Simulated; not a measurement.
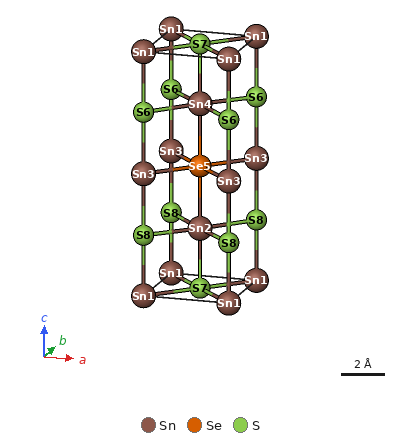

**Figure 1.** The input geometry (ball-and-stick view of the cell of the calculation, seen slightly off an axis; atoms are numbered from 1 in the order of the input). Near neighbours in the crystal (not all of them lie inside the picture): Sn has 6 S at 2.93 to 2.95 Å; Sn has 5 S at 2.89 to 2.95 Å and 1 Se at 3.01 Å; Sn has 2 S at 2.98 Å and 4 Se at 2.95 Å; Se has 6 Sn at 2.95 to 3.01 Å; S has 6 Sn at 2.89 to 2.98 Å.

**Single-point calculation of Sn₄SeS₃**

- system: Sn₄SeS₃ (P4/mmm, 8 atoms in the cell)
- method: DFT, PBE, plane waves, PAW, no spin polarisation

The structure was made by a generator, so it may or may not be a known phase. Figures and captions count atoms from 1; the log counts them from 0 in places.

**Input file**
```yaml
crystal:
  lattice:
    - [4.1764241739, 0.0, 0.0]
    - [0.0, 4.1764241739, 0.0]
    - [0.0, 0.0, 11.8055829494]
  atoms:
    - { symbol: Sn, position: [0.0, 0.0, 0.0] }
    - { symbol: Sn, position: [0.5, 0.5, 0.2446313726] }
    - { symbol: Sn, position: [0.0, 0.0, 0.5] }
    - { symbol: Sn, position: [0.5, 0.5, 0.7553686274] }
    - { symbol: Se, position: [0.5, 0.5, 0.5] }
    - { symbol: S, position: [0.0, 0.0, 0.7520692885] }
    - { symbol: S, position: [0.5, 0.5, 0.0] }
    - { symbol: S, position: [0.0, 0.0, 0.2479307115] }
basis:
  ecutwfc: 420
kpoints:
  mp_grid: { grid: [8, 8, 4], shift: [0.5, 0.5, 0.5] }
hamiltonian:
  xc: pbe
scf:
  occupations: { method: gaussian, width: 0.02 }
  mixing: { algorithm: broyden, beta: 0.05, ndim: 4, preconditioner: resta }
output:
  forces: true
  eigenvalues: true
  stress: true
```

Run on 1 thread of Intel Xeon @ 2.50GHz (Skylake/Cascade Lake), 12 GiB of memory available, shared host.

Run as:
```bash
dft run input.yaml --threads 1 --pin off --max-ram 2560MiB --backend cpu --events-out ev --progress --plain --runs-dir out
```

**What the program printed**
```
Engine: dft, x86_64-unknown-linux-gnu
Pseudopotentials: kind: paw
Pseudopotential: Sn, paw, valence charge 14, recommended cutoff 420 eV (normal), Sn.paw
Pseudopotential: Se, paw, valence charge 16, recommended cutoff 420 eV (normal), Se.paw
Pseudopotential: S, paw, valence charge 6, recommended cutoff 420 eV (normal), S.paw
Functional definition: PBE
  parameter kappa = 0.804
  parameter beta = 0.06672455060314922
  exchange = pbe_x(kappa = kappa, mu = beta*pi^2/3)
  correlation = pbe_c(beta = beta)
Crystal: 8 atoms, lattice volume = 205.919 Å³
Basis set: ecut = 420 eV, 3959 PW (Γ), exchange–correlation on 60×60×160 points (8 copies of the dense FFT grid, shifted against one another)
Bands: 54, of which v1, the nominal top of the filled ones, is band 45 counted from 1 (44 counted from 0)
Symmetry: 16 space group operations
Space group: P4/mmm (ITA 123), of the structure as read, at distance tolerance 5.9e-5 Å
k-points: 20 of 256
Non-local potential: Sn, projectors of the file, l = 0: 2, l = 1: 2, l = 2: 2, l = 3: 2
Non-local potential: Se, projectors of the file, l = 0: 2, l = 1: 2, l = 2: 3, l = 3: 1
Non-local potential: S, projectors of the file, l = 0: 2, l = 1: 2, l = 2: 2
PAW form: soft (Blöchl's): semilocal exchange-correlation on the pseudo side does not see the compensation charge
PAW one-centre angular grid: Sn, 590 points (default); XC on 64 Gauss nodes
PAW one-centre angular grid: Se, 590 points (default); XC on 64 Gauss nodes
PAW one-centre angular grid: S, 110 points (default); XC on 64 Gauss nodes
Initial density: superposition of atomic densities (neutral atoms: chi_scale 0, normalization atom), corrected by the library's trained network
Initial wavefunctions: pseudopotential atomic-orbital guess
Functional: x = pbe(κ = 0.804, μ = 0.2195149727645171), c = pbe(β = 0.06672455060314922)
SCF iter   1: F=—  HF=-32275.379722 eV  |F-HF|=—  |Δ(HF+E_count)|=         —  Δρ=8.94e-4  dr2=6.31e-3  ethr=1.77e-3  ⟨swp⟩=6.9  Hψ=4331  notcnv=0
preconditioner: resta → Resta (q_TF=auto, 2.377 Å⁻¹)  ε∞=3.0, the Penn estimate 3.0339691210517215  [insulator: Δε(μ)=0.459 eV  Ē_g=16.229 eV  σ=0.020 eV  W_gap=1.00  ℏωp=23.1 eV]
SCF iter   2: F=—  HF=-32275.376665 eV  |F-HF|=—  |Δ(HF+E_count)|=   3.06e-3  Δρ=8.55e-4  dr2=5.12e-3  ethr=7.02e-6  ⟨swp⟩=2.4  Hψ=2092  notcnv=0  defer=49  κ⁻¹=1.0e0(r=1)
SCF iter   3: F=—  HF=-32275.376365 eV  |F-HF|=—  |Δ(HF+E_count)|=   3.00e-4  Δρ=7.13e-4  dr2=2.79e-3  ethr=5.69e-6  ⟨swp⟩=1.0  Hψ=1009  notcnv=0  defer=30  κ⁻¹=3.0e-1(r=2)
automatic band count: iteration 3 solves 53 bands in place of 54: the levels show a gap, and the empty bands left out lie too high to hold charge; the band table lists the bands solved (type scf.n_extra_bands for more)
SCF iter   4: F=—  HF=-32275.376188 eV  |F-HF|=—  |Δ(HF+E_count)|=   1.77e-4  Δρ=4.43e-4  dr2=4.98e-4  ethr=3.10e-6  ⟨swp⟩=2.0  Hψ=1236  notcnv=0  defer=30  κ⁻¹=1.6e-4(r=3)
SCF iter   5: F=—  HF=-32275.376279 eV  |F-HF|=—  |Δ(HF+E_count)|=   9.13e-5  Δρ=2.71e-4  dr2=3.28e-4  ethr=5.53e-7  ⟨swp⟩=2.0  Hψ=1246  notcnv=0  defer=30  κ⁻¹=3.6e-5(r=4)
SCF iter   6: F=—  HF=-32275.376330 eV  |F-HF|=—  |Δ(HF+E_count)|=   5.03e-5  Δρ=1.66e-4  dr2=8.61e-5  ethr=3.65e-7  ⟨swp⟩=2.0  Hψ=1315  notcnv=0  defer=30  κ⁻¹=2.9e-5(r=4)
SCF iter   7: F=—  HF=-32275.376345 eV  |F-HF|=—  |Δ(HF+E_count)|=   1.56e-5  Δρ=7.43e-5  dr2=3.07e-5  ethr=9.57e-8  ⟨swp⟩=2.0  Hψ=1229  notcnv=0  defer=34  κ⁻¹=1.4e-5(r=4)
SCF iter   8: F=—  HF=-32275.376348 eV  |F-HF|=—  |Δ(HF+E_count)|=   2.60e-6  Δρ=4.43e-5  dr2=4.80e-6  ethr=3.41e-8  ⟨swp⟩=2.0  Hψ=1259  notcnv=0  defer=34  κ⁻¹=2.1e-5(r=4)
SCF iter   9: F=—  HF=-32275.376350 eV  |F-HF|=—  |Δ(HF+E_count)|=   2.13e-6  Δρ=2.70e-5  dr2=2.25e-6  ethr=5.34e-9  ⟨swp⟩=2.0  Hψ=1909  notcnv=0  defer=34  κ⁻¹=3.4e-3(r=4)
SCF iter  10: F=—  HF=-32275.376351 eV  |F-HF|=—  |Δ(HF+E_count)|=   9.23e-7  Δρ=1.29e-5  dr2=2.34e-7  ethr=2.50e-9  ⟨swp⟩=2.0  Hψ=1378  notcnv=0  defer=34  κ⁻¹=5.0e-3(r=4)
SCF iter  11: F=—  HF=-32275.376351 eV  |F-HF|=—  |Δ(HF+E_count)|=   1.79e-9  Δρ=1.22e-5  dr2=2.12e-7  ethr=1.11e-10  ⟨swp⟩=8.6  Hψ=3872  notcnv=0  κ⁻¹=2.0e-5(r=4)
SCF iter  12: F=-32275.376351 eV  HF=-32275.376351 eV  |F-HF|=2.58e-8  |Δ(HF+E_count)|=   1.98e-7  Δρ=4.51e-6  dr2=5.86e-8  ethr=1.11e-10  ⟨swp⟩=3.1  Hψ=4837  notcnv=0
SCF 1 converged in 12 iterations: F = -32275.376351 eV  dr2 = 5.86e-8
  greatest PAW one-centre occupation: 1.000 electrons in one spin orbital (limit 2), on the Se atom at site 4 (counted from 0), in its partial waves of l = 2
```

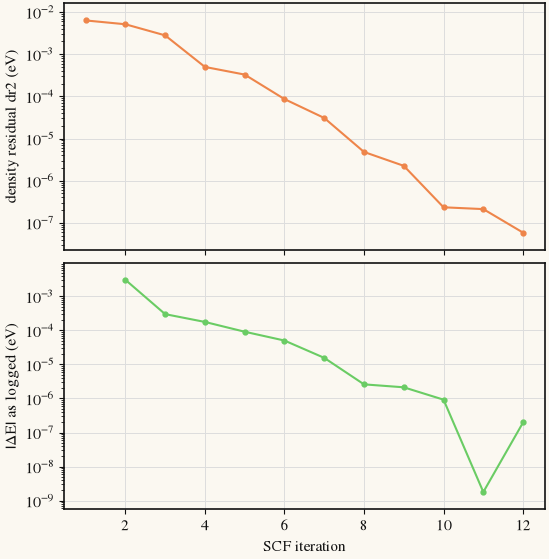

**Figure 2.** Convergence of the self-consistent field: density residual dr2 and size of the energy change against the SCF iteration. The residual falls at every step.

```
SCF converged after 12 iterations
Stability not checked: this state was not tested for a lower state beside it, because the mixer in use, unlike msr1, does not test its closes by its own steps (another_mixer; see scf.mixing.algorithm and scf.lower_state_search)
Free energy (F): -32275.376351 eV
Harris-Foulkes:  -32275.376351 eV  (|F-HF|=2.58e-8)
Internal energy: -32275.376351 eV  (E = F + TS)
E sigma→0 (E₀):  -32275.376351 eV
Fermi energy:    8.601425 eV
--- Per-component energies (eV) ---
  E_band       = -808.959388
  E_kinetic    = 1174.173883
  E_local      = -7193.498092  (includes V_loc(G=0)·N_el)
  E_nonlocal   = -642.147417
  E_hartree    = 3893.971004
  E_xc         = -1928.415152
  E_vxc        = -745.965728  (∫ρ·V_xc dr)
  E_paw        = -20240.464525  (= ΣΔE_a)
  E_vpaw       = -1189.450853  (= ΣTr[D̂ρ^β])
  E_aug_tail   = -0.000598  (compensation charges beyond the density's cutoff)
  E_ewald      = -7338.995455
  E_smearing   = -0.000000  (= −TS)
  E_closure    = -0.000000  (closes the sum)
  Σ components = -32275.376351   (vs F -32275.376351, Δ=0.00e0)
--- Forces (eV/Å), atoms counted from 1 ---
  atom   1  Sn    -0.00000000     0.00000000     0.00000000
  atom   2  Sn     0.00000000     0.00000000     0.00878925
  atom   3  Sn    -0.00000000    -0.00000000     0.00000000
  atom   4  Sn     0.00000000     0.00000000    -0.00878925
  atom   5  Se     0.00000000    -0.00000000     0.00000000
  atom   6  S      0.00000000     0.00000000     0.00509847
  atom   7  S      0.00000000    -0.00000000     0.00000000
  atom   8  S      0.00000000     0.00000000    -0.00509847
  max |Σ_I F_I| component: 8.67e-19 eV/Å
--- Stress (GPa, compression-positive) ---
        0.107825       0.000000       0.000000
        0.000000       0.107825       0.000000
        0.000000       0.000000       0.029841
  P = ⅓ Tr σ = 0.0818 GPa (0.818 kbar)
--- Band table (eV; the first three rows and the last of 20) ---
  k-point 0: bands = ["-39.2543", "-39.2522", "-39.2480", "-39.2476", "-39.2476", "-13.2906", "-13.2804", "-13.2738", "-13.2686", "-13.2684", "-13.2250", "-13.2232", "-13.2231", "-13.2229", "-13.2085", "-13.2084", "-13.2077", "-13.2074", "-13.2059", "-13.2059", "-13.1526", "-13.1383", "-13.1326", "-13.1325", "-13.1303", "-5.3414", "-4.9257", "-4.5557", "-4.0220", "1.7756", "2.0075", "2.2271", "3.0831", "3.1910", "4.5810", "5.0499", "5.0795", "5.3181", "5.3501", "5.6368", "5.9573", "6.0127", "6.3148", "6.3771", "7.2679", "10.0664", "10.8705", "11.6935", "12.2036", "12.2214", "12.2923", "12.4032", "12.5441"]
  k-point 1: bands = ["-39.2543", "-39.2522", "-39.2480", "-39.2476", "-39.2476", "-13.2906", "-13.2803", "-13.2738", "-13.2686", "-13.2684", "-13.2255", "-13.2233", "-13.2231", "-13.2226", "-13.2088", "-13.2086", "-13.2074", "-13.2071", "-13.2060", "-13.2058", "-13.1526", "-13.1383", "-13.1326", "-13.1325", "-13.1303", "-5.2862", "-5.0745", "-4.3616", "-4.1230", "1.7234", "1.8695", "2.4007", "2.8373", "3.8556", "4.6623", "4.7444", "4.8560", "5.1743", "5.5090", "5.6131", "5.8358", "5.9017", "6.0923", "6.6970", "7.3564", "10.3620", "11.5812", "11.7930", "11.9183", "11.9876", "12.1364", "12.2144", "12.4989"]
  k-point 2: bands = ["-39.2543", "-39.2522", "-39.2480", "-39.2476", "-39.2476", "-13.2877", "-13.2775", "-13.2759", "-13.2696", "-13.2683", "-13.2241", "-13.2225", "-13.2189", "-13.2182", "-13.2096", "-13.2091", "-13.2085", "-13.2084", "-13.2079", "-13.2071", "-13.1505", "-13.1345", "-13.1340", "-13.1332", "-13.1324", "-5.1937", "-4.8113", "-4.4602", "-4.0108", "1.3433", "1.5398", "1.7199", "2.5683", "3.2247", "4.6367", "5.0575", "5.3573", "5.5523", "5.7680", "5.8511", "6.0026", "6.0382", "6.8979", "7.0707", "7.6268", "9.7305", "10.3224", "10.9111", "11.1643", "11.5226", "11.7166", "11.9752", "12.0400"]
  k-point 19: bands = ["-39.2543", "-39.2520", "-39.2480", "-39.2476", "-39.2476", "-13.2982", "-13.2732", "-13.2731", "-13.2685", "-13.2674", "-13.2292", "-13.2247", "-13.2140", "-13.2130", "-13.2128", "-13.2103", "-13.2100", "-13.2099", "-13.2002", "-13.2002", "-13.1564", "-13.1371", "-13.1359", "-13.1358", "-13.1141", "-4.2949", "-4.0910", "-3.9288", "-3.9166", "1.5994", "1.6099", "1.8856", "1.9573", "3.0273", "3.2254", "3.4337", "3.5613", "4.2064", "4.4760", "4.5219", "4.7644", "5.4059", "5.4961", "6.3367", "6.4752", "11.1610", "11.3240", "11.7978", "11.8634", "12.2179", "12.2527", "12.4670", "12.7504"]
```

**Key numbers**

```csv
quantity,value
outcome,converged
space group (tolerance 0.01 Å),P4/mmm (123)
electrons treated,90
free energy,−32275.3764 eV
Fermi energy,8.601 eV
gap on the k-point mesh,0.44 eV
pressure,0.08 GPa
largest force (length of the vector),0.009 eV/Å
wall time,19 s
peak memory,0.58 GiB
```

**Notes**

Settings chosen away from the usual ones: kpoints.mp_grid.shift set to [0.5, 0.5, 0.5]; scf.mixing.algorithm set to broyden; scf.mixing.beta set to 0.05; scf.mixing.ndim set to 4; scf.mixing.preconditioner set to resta.
